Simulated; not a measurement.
# Geometry relaxation of YbIn₅Co (part 1 of 2)

System: YbIn₅Co (7 atoms in the cell).
Method: DFT r2SCAN, scalar-relativistic, plane waves, PAW, no spin polarisation.

The structure was built on a prototype by a generator; it need not be a known phase. Figures and captions count atoms from 1; the log counts them from 0 in places.

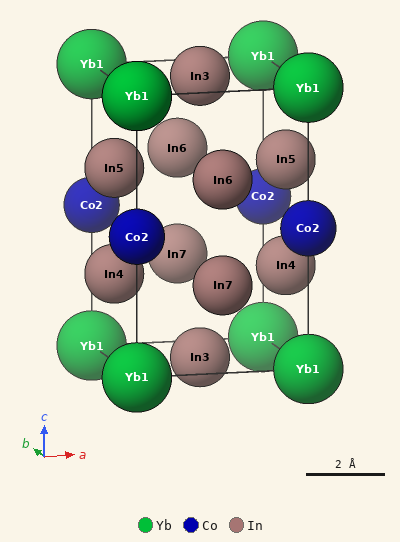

*The starting structure (spheres-only view of the cell of the calculation, seen slightly off an axis; atoms are numbered from 1 in the order of the input). An atom can appear more than once, as a periodic image.*

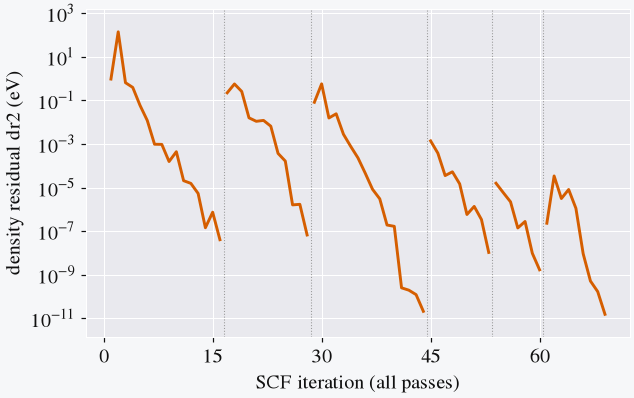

*Convergence of the self-consistent field: density residual dr2 against the SCF iteration. The dotted lines part the SCF passes of the relaxation: geometry steps, rejected trials and re-solves on a re-selected basis.*

The 6 passes take 7 to 16 iterations each, 69 in all.

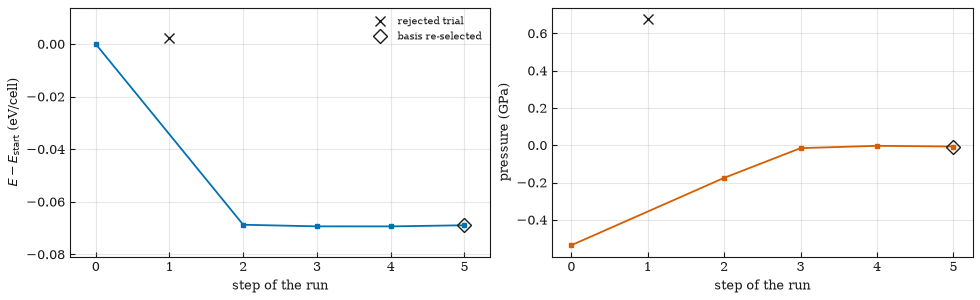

*Progress of the relaxation, step by step (the first geometry is step 0 here and step 1 in the log).*

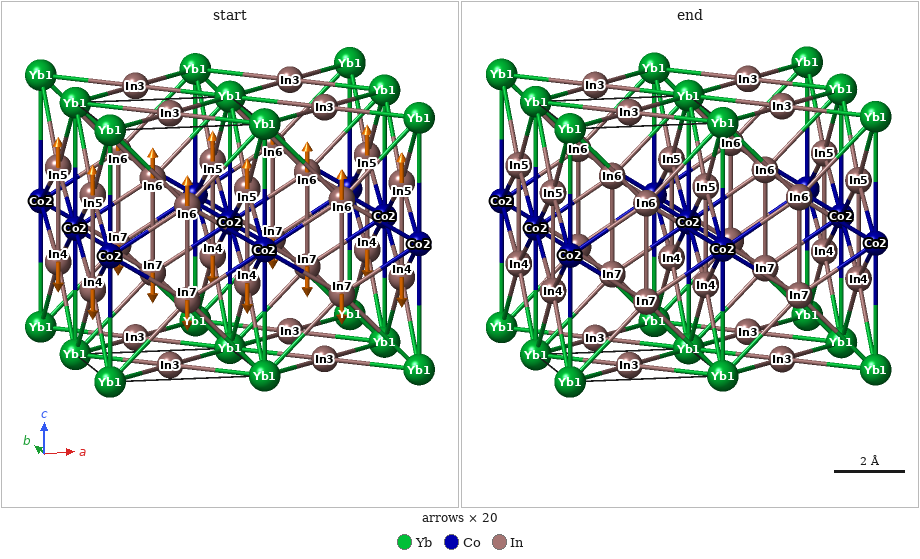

*Before (left) and after (right) the relaxation, at one scale (ball-and-stick view of the cell of the calculation, repeated 2 × 2 × 1, seen slightly off an axis). The orange arrows give the displacements (without the part carried along by the change of the cell), magnified 20 times.*

After 4 geometry steps the energy has fallen by 69.3 meV per cell of the calculation. Largest force component: 0.58 eV/Å at the start, 0.00056 eV/Å at the end. Pressure: −0.54 GPa at the start and −0.01 GPa at the end. The line search rejected the trial step at point 1 (counted from 0) and went back. The largest moves relative to the cell, 0.045 Å, are those of In4, In5, In6 and In7. Co and Yb stay in place. The volume changes by −1.7 %, with a = b 4.588 → 4.537 Å (−1.1 %), c 7.411 → 7.450 Å (+0.5 %). Among the contacts that change: In4–In5 2.787 → 2.892 Å, Yb1–In4 3.257 → 3.216 Å, Yb1–In3 3.245 → 3.208 Å, Yb1–Co2 3.706 → 3.725 Å. Among the angles that change: Co2–In4–Co2 117.5° → 115.0°. The space group stays P4/mmm (No. 123). A last SCF at the same geometry on a re-selected plane-wave basis shifts the energy by +0.4 meV per cell of the calculation. (Atoms are counted from 1 in the order of the input.)

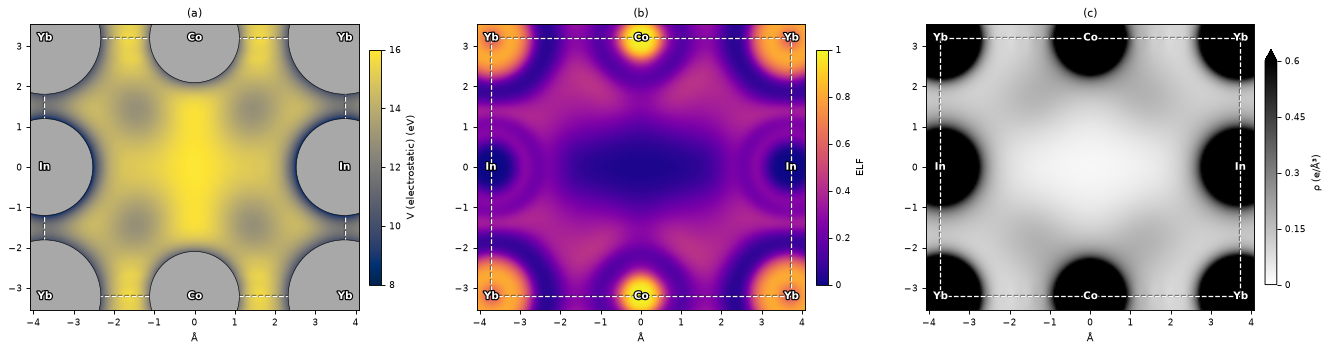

*(a) electrostatic potential energy of an electron; (b) electron localisation function; (c) valence electron density on the (110) plane of the conventional cell. Grey discs, where drawn, cover atomic cores.*

Atoms in the plane: Yb, Co and In. Yb–In (3.21 Å): ρ is about 0.14 e/Å³ halfway; the ELF is about 0.20 at the midpoint and 0.10 at its lowest between the atoms (no shared electron pair). Away from the nuclei the density in this plane falls to 0.02 e/Å³ at its lowest. The strong features right at Yb and Co lie inside the PAW spheres (semicore, d or f shells) and say nothing about bonding. Outside the cores the potential energy rises away from the atoms and is highest about 2.6 Å from the nearest atoms; outside the discs it spans about 7 eV, and its zero is arbitrary. The fields are those of the smooth PAW valence density.

The input that produced these results follows, with the program's output.

### Input
```yaml
crystal:
  lattice:
    - [4.58848083, 0.0, 0.0]
    - [0.0, 4.58848083, 0.0]
    - [0.0, 0.0, 7.41115457]
  atoms:
    - { symbol: Yb, position: [0.0, 0.0, 0.0] }
    - { symbol: Co, position: [0.0, 0.0, 0.5] }
    - { symbol: In, position: [0.5, 0.5, 0.0] }
    - { symbol: In, position: [0.0, 0.5, 0.312] }
    - { symbol: In, position: [0.0, 0.5, 0.688] }
    - { symbol: In, position: [0.5, 0.0, 0.688] }
    - { symbol: In, position: [0.5, 0.0, 0.312] }
basis:
  ecutwfc: 500
kpoints:
  mp_grid: { grid: [8, 8, 4] }
hamiltonian:
  xc: r2scan
scf:
  occupations: { method: gaussian, width: 0.05 }
output:
  forces: true
  stress: true
  eigenvalues: true
  write_density: true
  write_potential: true
  elf: true
  volumetric_format: npy
relax:
  adjacent_minimum: "off"
  f_tol: 0.005
  max_steps: 80
  cell: { stress_tol: 0.05 }
```

Launched with:
```bash
dft run input.yaml --threads 8 --pin off --max-ram 14336MiB --backend cpu --events-out ev --progress --plain --runs-dir out
```

### Output
```
Engine: dft, aarch64-unknown-linux-gnu
Pseudopotentials: kind: paw
Pseudopotential: Yb, paw, valence charge 24, recommended cutoff 500 eV (meta_gga), Yb.paw
Pseudopotential: Co, paw, valence charge 17, recommended cutoff 500 eV (meta_gga), Co.paw
Pseudopotential: In, paw, valence charge 13, recommended cutoff 500 eV (meta_gga), In.paw
Functional definition: r2SCAN
  parameter k0 = 0.174
  parameter k1 = 0.065
  parameter a1 = 4.9479
  exchange = r2scan_x(k0 = k0, k1 = k1, a1 = a1)
  correlation = r2scan_c
Crystal: 7 atoms, lattice volume = 156.036 Å³
Basis set: ecut = 500 eV, 3959 PW (Γ), exchange–correlation on 144×144×240 points (64 copies of the dense FFT grid, shifted against one another)
Bands: 64, of which v1, the nominal top of the filled ones, is band 53 counted from 1 (52 counted from 0)
Symmetry: 16 space group operations
Space group: P4/mmm (ITA 123), of the structure as read, at distance tolerance 5.4e-5 Å
k-points: 45 of 256
Non-local potential: Yb, projectors of the file, l = 0: 3, l = 1: 2, l = 2: 2, l = 3: 3
Non-local potential: Co, projectors of the file, l = 0: 3, l = 1: 2, l = 2: 3, l = 3: 1
Non-local potential: In, projectors of the file, l = 0: 2, l = 1: 2, l = 2: 2, l = 3: 2
PAW form: soft (Blöchl's): semilocal exchange-correlation on the pseudo side does not see the compensation charge
PAW frozen core: Yb, regenerated for the run's functional (the file was generated under x = pbe(κ = 0.804, μ = 0.2195149727645171), c = pbe(β = 0.06672455060314922))
PAW frozen core: Co, regenerated for the run's functional (the file was generated under x = pbe(κ = 0.804, μ = 0.2195149727645171), c = pbe(β = 0.06672455060314922))
PAW frozen core: In, regenerated for the run's functional (the file was generated under x = pbe(κ = 0.804, μ = 0.2195149727645171), c = pbe(β = 0.06672455060314922))
PAW one-centre angular grid: Yb, 2702 points (default); XC on 160 Gauss nodes
PAW one-centre angular grid: Co, 590 points (default); XC on 160 Gauss nodes
PAW one-centre angular grid: In, 590 points (default); XC on 289 of its mesh's 2783 points in the sphere
Initial density: superposition of atomic densities (neutral atoms: chi_scale 0, normalization atom), corrected by the library's trained network
Initial wavefunctions: pseudopotential atomic-orbital guess
Functional: x = r2scan, c = r2scan; τ floored in thin density (d = 2e-4 eV/Å³)
SCF iter   1: F=—  HF=-46998.389395 eV  |F-HF|=—  |Δ(HF+E_count)|=         —  Δρ=2.60e-2  dr2=9.55e-1  dr2_τ=6.61e-2  ethr=1.77e-3  ⟨swp⟩=6.6  Hψ=11132  notcnv=0  defer=13
preconditioner: auto → Kerker (q_TF=auto, 2.558 Å⁻¹)  [metal: Δε(μ)=0.047 eV  Ē_g=13.747 eV  σ=0.050 eV  W_gap=0.42  n_scr=38 (ndim 8)  ℏωp=29.1 eV  f_vac=0.009  D(μ)=2.61/eV (n_scr^D=16)]
SCF iter   2: F=—  HF=-47001.046605 eV  |F-HF|=—  |Δ(HF+E_count)|=    2.66e0  Δρ=2.85e-1  dr2=1.40e2  dr2_τ=6.35e-2  ethr=9.01e-4  ⟨swp⟩=5.8  Hψ=7013  notcnv=0  defer=202  recentre
SCF iter   3: F=—  HF=-46998.476146 eV  |F-HF|=—  |Δ(HF+E_count)|=    2.57e0  Δρ=2.10e-2  dr2=6.50e-1  dr2_τ=1.37e-2  ethr=9.01e-4  ⟨swp⟩=4.6  Hψ=7001  notcnv=0  defer=142
SCF iter   4: F=—  HF=-46998.424906 eV  |F-HF|=—  |Δ(HF+E_count)|=   5.12e-2  Δρ=1.61e-2  dr2=3.94e-1  dr2_τ=1.48e-3  ethr=6.13e-4  ⟨swp⟩=2.0  Hψ=3539  notcnv=0  defer=166
SCF iter   5: F=—  HF=-46998.376451 eV  |F-HF|=—  |Δ(HF+E_count)|=   4.85e-2  Δρ=5.78e-3  dr2=5.94e-2  dr2_τ=1.88e-4  ethr=3.72e-4  ⟨swp⟩=2.1  Hψ=3267  notcnv=0  defer=179
SCF iter   6: F=—  HF=-46998.372434 eV  |F-HF|=—  |Δ(HF+E_count)|=   4.02e-3  Δρ=2.52e-3  dr2=1.20e-2  dr2_τ=7.33e-5  ethr=5.60e-5  ⟨swp⟩=1.9  Hψ=3475  notcnv=0  defer=202
SCF iter   7: F=—  HF=-46998.372281 eV  |F-HF|=—  |Δ(HF+E_count)|=   1.53e-4  Δρ=7.57e-4  dr2=9.75e-4  dr2_τ=8.24e-6  ethr=1.13e-5  ⟨swp⟩=2.0  Hψ=3280  notcnv=0  defer=202
SCF iter   8: F=—  HF=-46998.372244 eV  |F-HF|=—  |Δ(HF+E_count)|=   3.71e-5  Δρ=7.58e-4  dr2=9.60e-4  dr2_τ=9.49e-6  ethr=9.20e-7  ⟨swp⟩=2.0  Hψ=3093  notcnv=0  defer=202
SCF iter   9: F=—  HF=-46998.372208 eV  |F-HF|=—  |Δ(HF+E_count)|=   3.61e-5  Δρ=3.41e-4  dr2=1.57e-4  dr2_τ=2.59e-6  ethr=9.06e-7  ⟨swp⟩=1.0  Hψ=2676  notcnv=0  defer=202
SCF iter  10: F=—  HF=-46998.372222 eV  |F-HF|=—  |Δ(HF+E_count)|=   1.41e-5  Δρ=5.08e-4  dr2=4.43e-4  dr2_τ=8.95e-7  ethr=1.48e-7  ⟨swp⟩=2.0  Hψ=3254  notcnv=0  defer=202  recentre
SCF iter  11: F=—  HF=-46998.372187 eV  |F-HF|=—  |Δ(HF+E_count)|=   3.46e-5  Δρ=1.26e-4  dr2=2.08e-5  dr2_τ=1.30e-6  ethr=1.48e-7  ⟨swp⟩=2.0  Hψ=3067  notcnv=0  defer=202
SCF iter  12: F=—  HF=-46998.372223 eV  |F-HF|=—  |Δ(HF+E_count)|=   3.64e-5  Δρ=9.97e-5  dr2=1.56e-5  dr2_τ=1.76e-7  ethr=1.96e-8  ⟨swp⟩=1.3  Hψ=2692  notcnv=0  defer=202
SCF iter  13: F=—  HF=-46998.372223 eV  |F-HF|=—  |Δ(HF+E_count)|=   9.59e-7  Δρ=5.84e-5  dr2=5.38e-6  dr2_τ=2.20e-8  ethr=1.47e-8  ⟨swp⟩=2.0  Hψ=3164  notcnv=0  defer=202
SCF iter  14: F=—  HF=-46998.372222 eV  |F-HF|=—  |Δ(HF+E_count)|=   2.02e-7  Δρ=5.58e-6  dr2=1.44e-7  dr2_τ=4.16e-9  ethr=5.07e-9  ⟨swp⟩=1.5  Hψ=2718  notcnv=0  defer=202
SCF iter  15: F=—  HF=-46998.372222 eV  |F-HF|=—  |Δ(HF+E_count)|=   5.21e-8  Δρ=2.22e-5  dr2=7.43e-7  dr2_τ=7.17e-9  ethr=9.43e-11  ⟨swp⟩=14.0  Hψ=21584  notcnv=0
SCF iter  16: F=-46998.372222 eV  HF=-46998.372222 eV  |F-HF|=3.76e-8  |Δ(HF+E_count)|=   2.60e-8  Δρ=4.72e-6  dr2=4.07e-8  dr2_τ=3.78e-10  ethr=9.43e-11  ⟨swp⟩=6.6  Hψ=18110  notcnv=0
SCF 1 converged in 16 iterations: F = -46998.372222 eV  dr2 = 4.07e-8
  greatest PAW one-centre occupation: 1.003 electrons in one spin orbital (limit 2), on the Co atom at site 1 (counted from 0), in its partial waves of l = 1
relax step   1: F+E_penalty+E_count = -46998.37222229 eV  Δ(F+E_penalty+E_count) = +0.000e0 eV  max|allowed force component| = 5.803e-1 eV/Å  Δτ_max = 0.0000 Å  P = -0.536 GPa  Ω = 156.036 Å³  (16 SCF iters, dr2 threshold 1.00e-7 eV, accepted)
Crystal: 7 atoms, lattice volume = 151.060 Å³
Basis set: ecut = 500 eV, 3839 PW (Γ), exchange–correlation on 144×144×240 points (64 copies of the dense FFT grid, shifted against one another)
Initial density: handed on by an earlier stage of this run
Initial wavefunctions: those handed on with the density
iter 1 solved again at ethr=2.09e-4 eV; its pass at ethr=3.10e-3 eV (dr2=2.22e-1 eV) is discarded
SCF iter   1: F=—  HF=-46997.544037 eV  |F-HF|=—  |Δ(HF+E_count)|=         —  Δρ=8.80e-3  dr2=2.23e-1  dr2_τ=9.88e-1  ethr=2.09e-4  ⟨swp⟩=2.4  Hψ=17855  notcnv=0
preconditioner: auto → LDOS  [insulator: Δε(μ)=0.071 eV  Ē_g=13.662 eV  σ=0.050 eV  W_gap=0.60  n_scr=38 (ndim 8)  ℏωp=29.6 eV  f_vac=0.012  D(μ)=2.04/eV (n_scr^D=6)  ε∞_Penn≈5.7  β→1.0]
SCF iter   2: F=—  HF=-46998.495812 eV  |F-HF|=—  |Δ(HF+E_count)|=   9.52e-1  Δρ=1.86e-2  dr2=5.68e-1  dr2_τ=1.15e-2  ethr=2.09e-4  ⟨swp⟩=5.1  Hψ=6993  notcnv=0  recentre
SCF iter   3: F=—  HF=-46998.384630 eV  |F-HF|=—  |Δ(HF+E_count)|=   1.11e-1  Δρ=1.40e-2  dr2=2.57e-1  dr2_τ=7.90e-4  ethr=2.09e-4  ⟨swp⟩=3.9  Hψ=6267  notcnv=0  defer=212
SCF iter   4: F=—  HF=-46998.368754 eV  |F-HF|=—  |Δ(HF+E_count)|=   1.59e-2  Δρ=3.09e-3  dr2=1.59e-2  dr2_τ=3.68e-4  ethr=2.09e-4  ⟨swp⟩=2.8  Hψ=3445  notcnv=0  defer=212
SCF iter   5: F=—  HF=-46998.371083 eV  |F-HF|=—  |Δ(HF+E_count)|=   2.33e-3  Δρ=2.83e-3  dr2=1.10e-2  dr2_τ=1.21e-4  ethr=1.50e-5  ⟨swp⟩=2.0  Hψ=5660  notcnv=0  defer=212
SCF iter   6: F=—  HF=-46998.370622 eV  |F-HF|=—  |Δ(HF+E_count)|=   4.61e-4  Δρ=2.72e-3  dr2=1.21e-2  dr2_τ=6.77e-5  ethr=1.04e-5  ⟨swp⟩=2.0  Hψ=3545  notcnv=0  defer=212
SCF iter   7: F=—  HF=-46998.370212 eV  |F-HF|=—  |Δ(HF+E_count)|=   4.10e-4  Δρ=2.03e-3  dr2=6.57e-3  dr2_τ=6.16e-5  ethr=1.04e-5  ⟨swp⟩=1.0  Hψ=2667  notcnv=0  defer=212
SCF iter   8: F=—  HF=-46998.369825 eV  |F-HF|=—  |Δ(HF+E_count)|=   3.87e-4  Δρ=4.65e-4  dr2=3.71e-4  dr2_τ=4.54e-6  ethr=6.20e-6  ⟨swp⟩=1.1  Hψ=2672  notcnv=0  defer=212
SCF iter   9: F=—  HF=-46998.369818 eV  |F-HF|=—  |Δ(HF+E_count)|=   6.84e-6  Δρ=3.02e-4  dr2=1.65e-4  dr2_τ=5.30e-7  ethr=3.50e-7  ⟨swp⟩=2.0  Hψ=5035  notcnv=0  defer=212
SCF iter  10: F=—  HF=-46998.369809 eV  |F-HF|=—  |Δ(HF+E_count)|=   9.55e-6  Δρ=3.99e-5  dr2=1.61e-6  dr2_τ=1.62e-7  ethr=1.56e-7  ⟨swp⟩=1.3  Hψ=2686  notcnv=0  defer=212
SCF iter  11: F=—  HF=-46998.369810 eV  |F-HF|=—  |Δ(HF+E_count)|=   1.69e-6  Δρ=3.88e-5  dr2=1.71e-6  dr2_τ=6.26e-8  ethr=6.60e-10  ⟨swp⟩=18.0  Hψ=33227  notcnv=0
SCF iter  12: F=-46998.369811 eV  HF=-46998.369811 eV  |F-HF|=8.18e-8  |Δ(HF+E_count)|=   4.69e-7  Δρ=6.10e-6  dr2=6.70e-8  dr2_τ=8.79e-9  ethr=6.60e-10  ⟨swp⟩=9.2  Hψ=24139  notcnv=0
SCF 2 converged in 12 iterations: F = -46998.369811 eV  dr2 = 6.70e-8
relax step   2: F+E_penalty+E_count = -46998.36981083 eV  Δ(F+E_penalty+E_count) = +2.411e-3 eV  max|allowed force component| = 5.498e-1 eV/Å  Δτ_max = 0.0977 Å  P = +0.678 GPa  Ω = 151.060 Å³  energy of the carried Pulay correction = +9.071e-4 eV  (12 SCF iters, dr2 threshold 7.00e-7 eV, rejected (line search))
Crystal: 7 atoms, lattice volume = 153.605 Å³
Basis set: ecut = 500 eV, 3927 PW (Γ), exchange–correlation on 144×144×240 points (64 copies of the dense FFT grid, shifted against one another)
iter 1 solved again at ethr=7.60e-5 eV; its pass at ethr=3.10e-3 eV (dr2=8.06e-2 eV) is discarded
SCF iter   1: F=—  HF=-46998.178034 eV  |F-HF|=—  |Δ(HF+E_count)|=         —  Δρ=5.99e-3  dr2=8.20e-2  dr2_τ=2.54e-1  ethr=7.60e-5  ⟨swp⟩=2.7  Hψ=14171  notcnv=0
preconditioner: auto → LDOS  [metal: Δε(μ)=0.020 eV  Ē_g=13.662 eV  σ=0.050 eV  W_gap=0.22  n_scr=38 (ndim 8)  ℏωp=29.4 eV  f_vac=0.010  D(μ)=4.40/eV (n_scr^D=36)  β→1.0]
SCF iter   2: F=—  HF=-46998.485559 eV  |F-HF|=—  |Δ(HF+E_count)|=   3.08e-1  Δρ=2.00e-2  dr2=5.75e-1  dr2_τ=4.09e-3  ethr=7.60e-5  ⟨swp⟩=3.9  Hψ=6306  notcnv=0  recentre
SCF iter   3: F=—  HF=-46998.440149 eV  |F-HF|=—  |Δ(HF+E_count)|=   4.54e-2  Δρ=2.87e-3  dr2=1.56e-2  dr2_τ=9.07e-4  ethr=7.60e-5  ⟨swp⟩=3.0  Hψ=5893  notcnv=0  defer=209
SCF iter   4: F=—  HF=-46998.442183 eV  |F-HF|=—  |Δ(HF+E_count)|=   2.03e-3  Δρ=3.44e-3  dr2=2.43e-2  dr2_τ=1.31e-4  ethr=1.47e-5  ⟨swp⟩=2.0  Hψ=3833  notcnv=0  defer=209
SCF iter   5: F=—  HF=-46998.441158 eV  |F-HF|=—  |Δ(HF+E_count)|=   1.02e-3  Δρ=1.17e-3  dr2=2.81e-3  dr2_τ=2.40e-5  ethr=1.47e-5  ⟨swp⟩=1.8  Hψ=2844  notcnv=0  defer=209
SCF iter   6: F=—  HF=-46998.441014 eV  |F-HF|=—  |Δ(HF+E_count)|=   1.44e-4  Δρ=5.18e-4  dr2=7.78e-4  dr2_τ=6.76e-6  ethr=2.65e-6  ⟨swp⟩=1.3  Hψ=2737  notcnv=0  defer=209
SCF iter   7: F=—  HF=-46998.440955 eV  |F-HF|=—  |Δ(HF+E_count)|=   5.97e-5  Δρ=3.59e-4  dr2=2.31e-4  dr2_τ=1.63e-6  ethr=7.34e-7  ⟨swp⟩=2.9  Hψ=4914  notcnv=0  defer=209
SCF iter   8: F=—  HF=-46998.440937 eV  |F-HF|=—  |Δ(HF+E_count)|=   1.78e-5  Δρ=1.69e-4  dr2=4.60e-5  dr2_τ=3.69e-7  ethr=2.18e-7  ⟨swp⟩=2.0  Hψ=4681  notcnv=0  defer=209
SCF iter   9: F=—  HF=-46998.440929 eV  |F-HF|=—  |Δ(HF+E_count)|=   8.25e-6  Δρ=6.61e-5  dr2=8.42e-6  dr2_τ=8.42e-8  ethr=4.34e-8  ⟨swp⟩=1.3  Hψ=2696  notcnv=0  defer=209
SCF iter  10: F=—  HF=-46998.440943 eV  |F-HF|=—  |Δ(HF+E_count)|=   1.46e-5  Δρ=4.15e-5  dr2=3.05e-6  dr2_τ=8.08e-9  ethr=7.94e-9  ⟨swp⟩=1.5  Hψ=2863  notcnv=0  defer=209
SCF iter  11: F=—  HF=-46998.440943 eV  |F-HF|=—  |Δ(HF+E_count)|=   1.43e-7  Δρ=1.05e-5  dr2=1.92e-7  dr2_τ=5.70e-10  ethr=2.88e-9  ⟨swp⟩=1.2  Hψ=2688  notcnv=0  defer=209
SCF iter  12: F=—  HF=-46998.440943 eV  |F-HF|=—  |Δ(HF+E_count)|=  1.46e-11  Δρ=1.02e-5  dr2=1.67e-7  dr2_τ=2.12e-10  ethr=1.81e-10  ⟨swp⟩=2.0  Hψ=4600  notcnv=0  defer=209
SCF iter  13: F=—  HF=-46998.440943 eV  |F-HF|=—  |Δ(HF+E_count)|=   1.08e-8  Δρ=5.01e-7  dr2=2.52e-10  dr2_τ=3.10e-11  ethr=1.57e-10  ⟨swp⟩=2.0  Hψ=2976  notcnv=0  defer=209
SCF iter  14: F=—  HF=-46998.440943 eV  |F-HF|=—  |Δ(HF+E_count)|=  4.58e-10  Δρ=3.56e-7  dr2=1.97e-10  dr2_τ=4.95e-12  ethr=1.00e-12  ⟨swp⟩=13.3  Hψ=21615  notcnv=0
SCF iter  15: F=—  HF=-46998.440943 eV  |F-HF|=—  |Δ(HF+E_count)|=  5.82e-11  Δρ=2.67e-7  dr2=1.23e-10  dr2_τ=9.60e-13  ethr=1.00e-12  ⟨swp⟩=1.0  Hψ=2671  notcnv=0
SCF iter  16: F=-46998.440943 eV  HF=-46998.440943 eV  |F-HF|=2.18e-11  |Δ(HF+E_count)|=  2.18e-11  Δρ=1.13e-7  dr2=2.11e-11  dr2_τ=6.06e-14  ethr=1.00e-12  ⟨swp⟩=5.0  Hψ=14140  notcnv=0
SCF 3 converged in 16 iterations: F = -46998.440943 eV  dr2 = 2.11e-11
relax step   3: F+E_penalty+E_count = -46998.44094309 eV  Δ(F+E_penalty+E_count) = -6.872e-2 eV  max|allowed force component| = 4.863e-2 eV/Å  Δτ_max = 0.0488 Å  P = -0.175 GPa  Ω = 153.605 Å³  energy of the carried Pulay correction = +4.394e-4 eV  (16 SCF iters, accepted)
```

Time and hardware: the r2SCAN cell relaxation behind this (7 atoms in its input) took 69 s (wall time) on 8 threads of Arm Neoverse V1, with a peak memory of 1.5 GiB. The host was shared, so the time is rough. The program was a development build.
